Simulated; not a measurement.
Run report: GaGeSiP, single-point calculation

System: GaGeSiP (slab, 4 atoms in the cell).
Method: DFT PBE+D3(BJ), scalar-relativistic, plane waves, PAW, PAW set soft_1, no spin polarisation.

Figures and captions count atoms from 1; the log counts them from 0 in places.

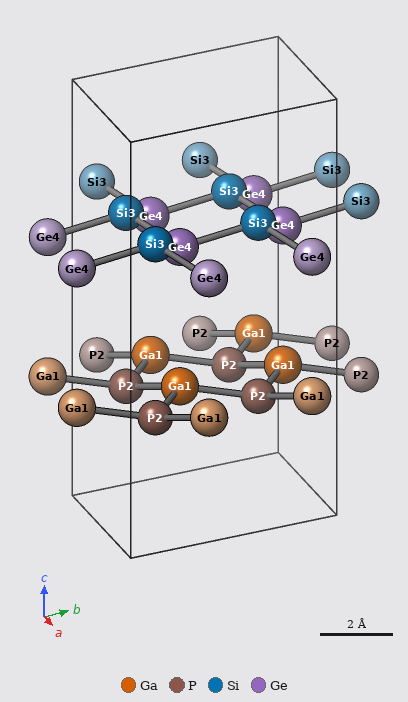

Fig. 1: The structure as given in the input (ball-and-stick view of the 2 × 2 repeat of the cell, with the vacuum cut short, seen slightly off an axis; neighbours outside the cell are drawn fainter; atoms are numbered from 1 in the order of the input). Near neighbours in the crystal (not all of them lie inside the picture): Ga has 3 P at 2.29 Å; P has 3 Ga at 2.29 Å; Si has 3 Ge at 2.33 Å; Ge has 3 Si at 2.33 Å.

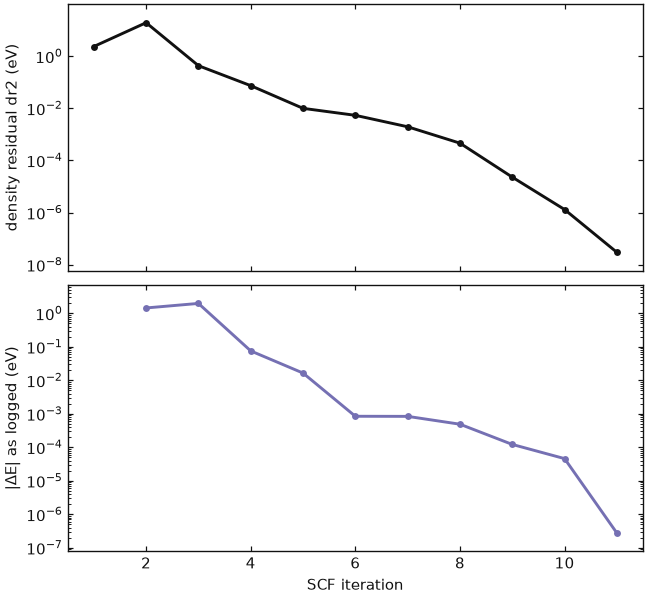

Fig. 2: Convergence of the self-consistent field: density residual dr2 and size of the energy change against the SCF iteration. The residual comes down, with one marked jump up, by a factor of about 8, at step 2.

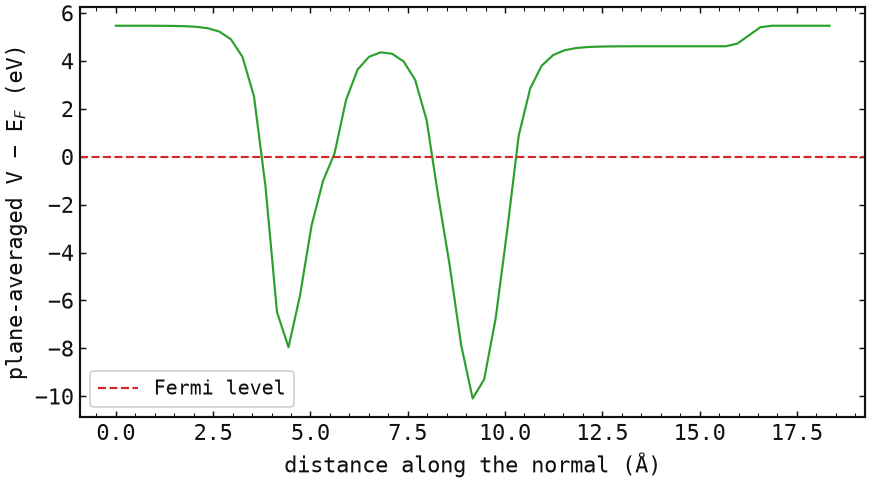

Fig. 3: Plane average of the electrostatic potential energy of an electron across the cell, from the Fermi level. The vacuum level lies 4.61 eV above the Fermi level on the upper side and 5.47 eV on the lower.

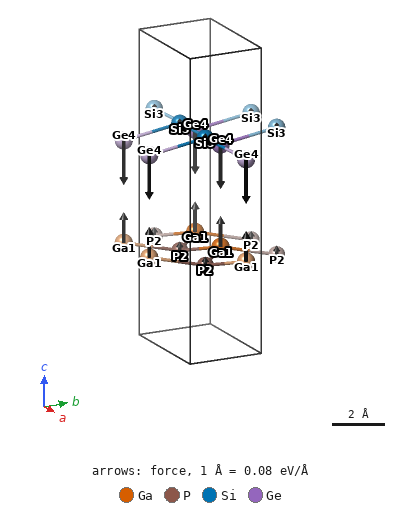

Fig. 4: Forces on the atoms as black arrows (ball-and-stick view of the 2 × 1 repeat of the cell, with the vacuum cut short, seen slightly off an axis; neighbours outside the cell are drawn fainter; atoms are numbered from 1 in the order of the input). The largest act on Ge4 (0.14 eV/Å); Ga1 (0.10 eV/Å). The geometry is not a stationary point of this energy.

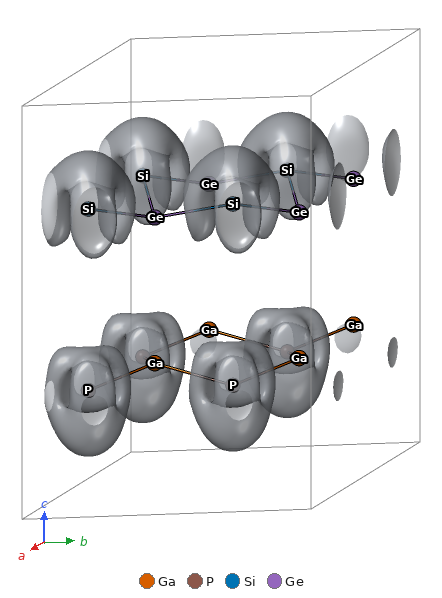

Fig. 5: Isosurface of the electron localisation function at 0.75 (grey), seen slightly off an axis. Only the valence region is drawn (cores and ρ < 0.01 e/Å³ removed). Sticks mark near contacts. Counts are for one cell; the picture repeats the cell along the surface. Profiles from the grid: Ga–P (2.29 Å): the ELF is about 0.75 at the midpoint. Si–Ge (2.33 Å): the ELF peaks at about 0.90 between the atoms (a covalent bond). In a PAW calculation such maps are meaningful between the atoms, not at the nuclei.

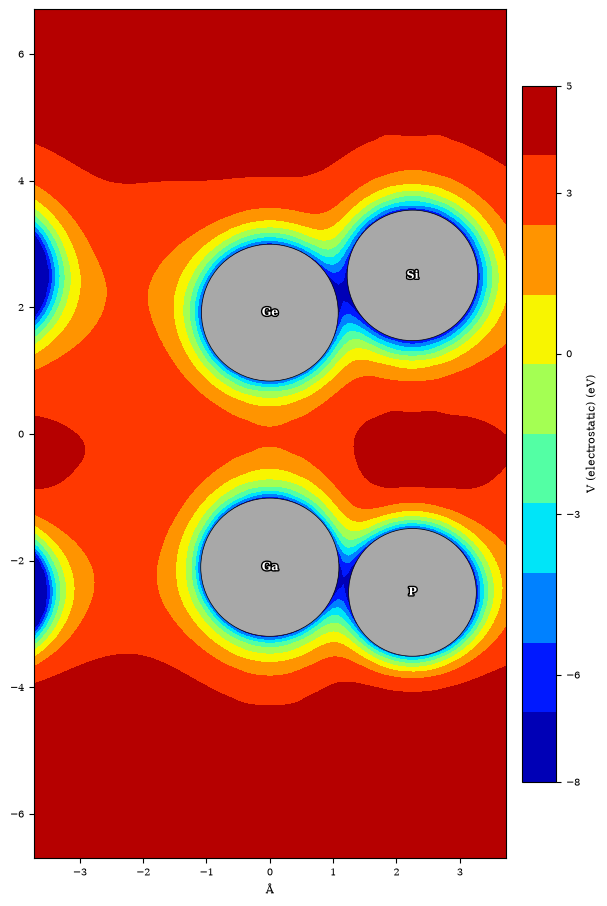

Fig. 6: Electrostatic potential energy of an electron on the (110) plane of the calculation cell, a cut from vacuum to vacuum. Grey discs, where drawn, cover atomic cores. The section cuts through Ga, P, Si and Ge sites.

The input that produced these results follows, with the program's output.

## Input
```yaml
crystal:
  lattice:
    - [3.9009294053, 0.0, 0.0]
    - [-1.9504647027, 3.3783039634, 0.0]
    - [0.0, 0.0, 18.4848146972]
  atoms:
    - { symbol: Ga, position: [0.3333333333, 0.6666666667, 0.2649096005] }
    - { symbol: P, position: [0.6666666667, 0.3333333333, 0.2434430679] }
    - { symbol: Si, position: [0.6666666667, 0.3333333333, 0.5141958333] }
    - { symbol: Ge, position: [0.3333333333, 0.6666666667, 0.4823854079] }
basis:
  ecutwfc: 420
kpoints:
  mp_grid: { grid: [9, 9, 1] }
hamiltonian:
  xc: pbe
  pseudopotentials: { kind: paw, paw: { folder: soft_1 } }
  dispersion: d3bj
scf:
  occupations: { method: gaussian, width: 0.1 }
output:
  forces: true
  eigenvalues: true
  write_density: true
  write_potential: true
  elf: true
  volumetric_format: npy
efield:
  axis: 3
  dipole_correction: true
  ramp_width: 0.04
```

Command:
```bash
dft run input.yaml --threads 1 --pin off --max-ram 3072MiB --backend cpu --events-out ev --progress --plain --runs-dir out
```

## The program's output
```
Engine: dft, x86_64-unknown-linux-gnu
Pseudopotentials: kind: paw
Pseudopotential: Ga, paw, valence charge 13, recommended cutoff 420 eV (normal), [file]
Pseudopotential: P, paw, valence charge 5, recommended cutoff 420 eV (normal), [file]
Pseudopotential: Si, paw, valence charge 4, recommended cutoff 420 eV (normal), [file]
Pseudopotential: Ge, paw, valence charge 14, recommended cutoff 420 eV (normal), [file]
Functional definition: PBE
  parameter kappa = 0.804
  parameter beta = 0.06672455060314922
  exchange = pbe_x(kappa = kappa, mu = beta*pi^2/3)
  correlation = pbe_c(beta = beta)
Crystal: 4 atoms, lattice volume = 243.603 Å³
Basis set: ecut = 420 eV, 4837 PW (Γ), exchange–correlation on 54×54×250 points (8 copies of the dense FFT grid, shifted against one another)
Bands: 22, of which v1, the nominal top of the filled ones, is band 18 counted from 1 (17 counted from 0)
Symmetry: 6 space group operations
Space group: P3m1 (ITA 156), of the structure as read, at distance tolerance 6.2e-5 Å
k-points: 12 of 81 (time reversal used)
Non-local potential: Ga, projectors of the file, l = 0: 2, l = 1: 2, l = 2: 3, l = 3: 1
Non-local potential: P, projectors of the file, l = 0: 2, l = 1: 2, l = 2: 1
Non-local potential: Si, projectors of the file, l = 0: 2, l = 1: 2, l = 2: 1
Non-local potential: Ge, projectors of the file, l = 0: 2, l = 1: 2, l = 2: 3, l = 3: 1
PAW form: soft (Blöchl's): semilocal exchange-correlation on the pseudo side does not see the compensation charge
PAW one-centre angular grid: Ga, 590 points (default); XC on 64 Gauss nodes
PAW one-centre angular grid: P, 110 points (default); XC on 64 Gauss nodes
PAW one-centre angular grid: Si, 110 points (default); XC on 64 Gauss nodes
PAW one-centre angular grid: Ge, 590 points (default); XC on 64 Gauss nodes
Initial wavefunctions: pseudopotential atomic-orbital guess
Functional: x = pbe(κ = 0.804, μ = 0.2195149727645171), c = pbe(β = 0.06672455060314922)
SCF iter   1: F=—  HF=-9469.721745 eV  |F-HF|=—  |Δ(HF+E_count)|=         —  Δρ=2.63e-2  dr2=2.35e0  ethr=3.10e-3  p=-0.000 e·Å  D=-2.50e-6 V/Å  ΔV_dip=0.00 eV  dr2_dipole=6.94e-2  V_vac-E_F(+/−)=5.82/5.82 eV  ⟨swp⟩=8.4  Hψ=1535  notcnv=0
efield: sawtooth ramp at fractional position 0.8588 (placed from the atoms, in the widest stretch of the axis that holds none; the zero of the levels goes with the place), width 0.0400; the density the first Hamiltonian is built on has a dipole p = -0.000 e·Å; the dipole correction subtracts the counter field D = -2.50e-6 V/Å, which shifts the + side's vacuum level by +0.00 eV against the − side's; the planar-averaged density in the ramp window peaks in size at 4.1e-6 e/Å³
preconditioner: auto → LDOS  [insulator: Δε(μ)=0.174 eV  Ē_g=11.079 eV  σ=0.100 eV  W_gap=0.78  n_scr=40 (ndim 8)  ℏωp=12.1 eV  f_vac=0.508  D(μ)=0.26/eV (n_scr^D=2)  ε∞_Penn≈2.2  β→1.0]
SCF iter   2: F=—  HF=-9471.173698 eV  |F-HF|=—  |Δ(HF+E_count)|=    1.45e0  Δρ=3.40e-2  dr2=1.93e1  ethr=3.10e-3  p=0.254 e·Å  D=1.89e-1 V/Å  ΔV_dip=-3.49 eV  dr2_dipole=8.33e0  V_vac-E_F(+/−)=2.97/6.46 eV  ⟨swp⟩=4.7  Hψ=695  notcnv=0  recentre
SCF iter   3: F=—  HF=-9469.192178 eV  |F-HF|=—  |Δ(HF+E_count)|=    1.98e0  Δρ=1.14e-2  dr2=4.33e-1  ethr=3.10e-3  p=0.014 e·Å  D=1.06e-2 V/Å  ΔV_dip=-0.20 eV  dr2_dipole=4.64e-2  V_vac-E_F(+/−)=5.21/5.40 eV  ⟨swp⟩=4.2  Hψ=654  notcnv=0
SCF iter   4: F=—  HF=-9469.116611 eV  |F-HF|=—  |Δ(HF+E_count)|=   7.56e-2  Δρ=2.89e-3  dr2=7.41e-2  ethr=1.20e-3  p=0.056 e·Å  D=4.16e-2 V/Å  ΔV_dip=-0.77 eV  dr2_dipole=1.45e-6  V_vac-E_F(+/−)=4.52/5.29 eV  ⟨swp⟩=2.8  Hψ=458  notcnv=0
SCF iter   5: F=—  HF=-9469.100134 eV  |F-HF|=—  |Δ(HF+E_count)|=   1.65e-2  Δρ=7.98e-4  dr2=9.98e-3  ethr=2.06e-4  p=0.046 e·Å  D=3.41e-2 V/Å  ΔV_dip=-0.63 eV  dr2_dipole=4.21e-3  V_vac-E_F(+/−)=4.67/5.30 eV  ⟨swp⟩=2.2  Hψ=444  notcnv=0
SCF iter   6: F=—  HF=-9469.099287 eV  |F-HF|=—  |Δ(HF+E_count)|=   8.46e-4  Δρ=4.37e-4  dr2=5.39e-3  ethr=2.77e-5  p=0.048 e·Å  D=3.55e-2 V/Å  ΔV_dip=-0.66 eV  dr2_dipole=2.59e-3  V_vac-E_F(+/−)=4.63/5.29 eV  ⟨swp⟩=2.0  Hψ=301  notcnv=0
SCF iter   7: F=—  HF=-9469.098447 eV  |F-HF|=—  |Δ(HF+E_count)|=   8.40e-4  Δρ=2.10e-4  dr2=1.96e-3  ethr=1.50e-5  p=0.053 e·Å  D=3.94e-2 V/Å  ΔV_dip=-0.73 eV  dr2_dipole=1.05e-3  V_vac-E_F(+/−)=4.63/5.36 eV  ⟨swp⟩=2.0  Hψ=295  notcnv=0
SCF iter   8: F=—  HF=-9469.097958 eV  |F-HF|=—  |Δ(HF+E_count)|=   4.90e-4  Δρ=1.32e-4  dr2=4.61e-4  ethr=5.44e-6  p=0.058 e·Å  D=4.32e-2 V/Å  ΔV_dip=-0.80 eV  dr2_dipole=2.45e-4  V_vac-E_F(+/−)=4.62/5.42 eV  ⟨swp⟩=1.9  Hψ=275  notcnv=0
SCF iter   9: F=—  HF=-9469.097835 eV  |F-HF|=—  |Δ(HF+E_count)|=   1.22e-4  Δρ=3.96e-5  dr2=2.29e-5  ethr=1.28e-6  p=0.061 e·Å  D=4.56e-2 V/Å  ΔV_dip=-0.84 eV  dr2_dipole=1.22e-5  V_vac-E_F(+/−)=4.62/5.46 eV  ⟨swp⟩=1.9  Hψ=293  notcnv=0
SCF iter  10: F=—  HF=-9469.097789 eV  |F-HF|=—  |Δ(HF+E_count)|=   4.60e-5  Δρ=1.51e-5  dr2=1.31e-6  ethr=6.36e-8  p=0.062 e·Å  D=4.64e-2 V/Å  ΔV_dip=-0.86 eV  dr2_dipole=4.62e-7  V_vac-E_F(+/−)=4.61/5.47 eV  ⟨swp⟩=2.2  Hψ=483  notcnv=0
SCF iter  11: F=-9469.097789 eV  HF=-9469.097789 eV  |F-HF|=9.04e-10  |Δ(HF+E_count)|=   2.76e-7  Δρ=3.35e-6  dr2=2.99e-8  ethr=2.78e-10  p=0.062 e·Å  D=4.63e-2 V/Å  ΔV_dip=-0.86 eV  dr2_dipole=3.31e-9  V_vac-E_F(+/−)=4.61/5.47 eV  ⟨swp⟩=13.0  Hψ=2529  notcnv=0
SCF 1 converged in 11 iterations: F = -9469.097789 eV  dr2 = 2.99e-8
  greatest PAW one-centre occupation: 0.998 electrons in one spin orbital (limit 2), on the Ge atom at site 3 (counted from 0), in its partial waves of l = 2
WARN: The output density's exchange-correlation potential varies sharply where the density is thin. Do not read a vacuum level from v_tot or v_xc, or from such a field of the output density. On a cell that repeats whose density bears no net charge and no dipole along the vacuum's axis use v_es (v_loc + v_h of the components); under efield.dipole_correction with no amplitude use v_es + v_field, which holds any external_charges[].barrier, or the levels of the report's work_function block, which leave it out; under a non-zero efield.amplitude the vacuum is tilted and has no level; on a cell that repeats and bears such a dipole with no correction it is tilted too, and efield.dipole_correction with no amplitude gives each side of its ramp a level where efield: is served; in a cell that repeats whose density bears a net charge (total_charge, or a fill off its count) it is curved and has none; of a slab under crystal.periodic whose density bears no net charge use v_es, which has a level on each side, short of where the two are joined; of another it falls or rises all the way out and has none; of a slab beside external_charges read slab_vacuum_level instead, which it has where they leave it neutral. The grid or the basis barely resolves most such structure, and the values can differ between equally converged runs; as a rule a tighter scf.convergence.dr2_threshold does not remove it. Where the density itself ripples (under the LDA too) a higher basis.ecutwfc lessens it. The files hold the spikes' plane waves up to the density's cutoff. Files: v_tot_of_output_density and the like, and their columns of v_z.tsv (output.write_potential); v_xc_of_output_density and the like, and their columns of v_comp_z.tsv (output.write_potential_components). Measured: with its Gaussian average of σ = 0.25 Å subtracted twice, the exchange-correlation potential is over 0.1 eV at 12 of the grid points where the equally averaged density (valence and model cores) is under 1e-3 e/Å³, and 0.178 eV at the most among them, at an averaged density of 2.1e-8 e/Å³. The input density's (outcome.potential() and, of a run that writes arrays, v_tot and v_xc) is over 0.1 eV, so measured, at 2 points of its own thin density, 0.117 eV at the most. See output.write_potential in the manual, Limitations
SCF converged after 11 iterations
Free energy (F): -9469.097789 eV
Harris-Foulkes:  -9469.097789 eV  (|F-HF|=9.04e-10)
Internal energy: -9469.097049 eV  (E = F + TS)
E sigma→0 (E₀):  -9469.097419 eV
Entropy (-TS):   -0.000740 eV (-0.185 meV/atom)
Fermi energy:    -0.848407 eV
Dipole field:    D = 0.046341 V/Å  (p = 0.062385 e·Å, saw-weighted, corrected)
Work function:   Φ+ = 4.6133 eV   Φ− = 5.4700 eV
Levels:          The Fermi level and band energies are counted from a zero that moves with the ramp; work functions are not
--- Per-component energies (eV) ---
  E_band       = -496.387088
  E_kinetic    = 309.438623
  E_local      = -14209.606554  (includes V_loc(G=0)·N_el)
  E_nonlocal   = 178.542691
  E_hartree    = 7077.232450
  E_xc         = -261.681125
  E_vxc        = -225.957760  (∫ρ·V_xc dr)
  E_paw        = -5071.993377  (= ΣΔE_a)
  E_vpaw       = -703.411422  (= ΣTr[D̂ρ^β])
  E_aug_tail   = -0.000154  (compensation charges beyond the density's cutoff)
  E_efield     = 0.001445  (sawtooth field / dipole correction)
  E_vefield    = 0.145327  (∫n·V_field dr)
  E_ewald      = 2509.735550
  E_disp       = -0.766597  (pairwise vdW)
  E_smearing   = -0.000740  (= −TS)
  E_closure    = 0.000000  (closes the sum)
  Σ components = -9469.097789   (vs F -9469.097789, Δ=0.00e0)
--- Forces (eV/Å), atoms counted from 1 ---
  atom   1  Ga     0.00000000     0.00000000     0.09685796
  atom   2  P      0.00000000     0.00000000     0.02849219
  atom   3  Si    -0.00000000     0.00000000     0.01509686
  atom   4  Ge     0.00000000    -0.00000000    -0.14044719
  max |Σ_I F_I| component: 1.84e-7 eV/Å
--- Band table (eV; the first three rows and the last of 12) ---
  k-point 0: bands = ["-25.1578", "-25.1297", "-25.1297", "-25.0930", "-25.0930", "-15.6335", "-15.5078", "-15.5078", "-15.4491", "-15.4491", "-12.1791", "-12.0797", "-4.2900", "-3.2347", "-1.5966", "-1.5966", "-1.5577", "-1.5577", "0.4904", "0.6132", "1.6677", "2.7536"]
  k-point 1: bands = ["-25.1570", "-25.1302", "-25.1296", "-25.0931", "-25.0919", "-15.6273", "-15.5110", "-15.5038", "-15.4509", "-15.4472", "-12.0403", "-11.9506", "-4.2469", "-3.2869", "-2.7042", "-2.5285", "-1.8551", "-1.8029", "1.2410", "1.4410", "1.8445", "2.8572"]
  k-point 2: bands = ["-25.1550", "-25.1314", "-25.1295", "-25.0935", "-25.0891", "-15.6143", "-15.5174", "-15.4954", "-15.4555", "-15.4408", "-11.6410", "-11.5630", "-4.9928", "-4.5595", "-3.3979", "-2.5634", "-2.3810", "-2.2903", "1.1950", "1.4943", "1.9051", "3.4504"]
  k-point 11: bands = ["-25.1498", "-25.1333", "-25.1307", "-25.0904", "-25.0866", "-15.5758", "-15.5329", "-15.4906", "-15.4593", "-15.4295", "-10.0750", "-9.3193", "-8.4248", "-7.2863", "-4.9993", "-4.6778", "-1.2033", "-0.9635", "-0.7333", "1.2281", "3.2511", "4.7826"]
```

## Summary

```csv
quantity,value
outcome,converged
electrons treated,36
free energy,−9469.0978 eV
"work function, top face",4.61 eV
"work function, bottom face",5.47 eV
Fermi energy,−0.848 eV
gap on the k-point mesh,0.23 eV
work function (upper face),4.61 eV
largest force (length of the vector),0.140 eV/Å
hardware,"1 thread of Intel Xeon (Sapphire Rapids), 32 GiB of memory available, shared host"
wall time,8.2 s
peak memory,0.49 GiB
```

The program warns: the exchange-correlation potential is rough where the density is thin.
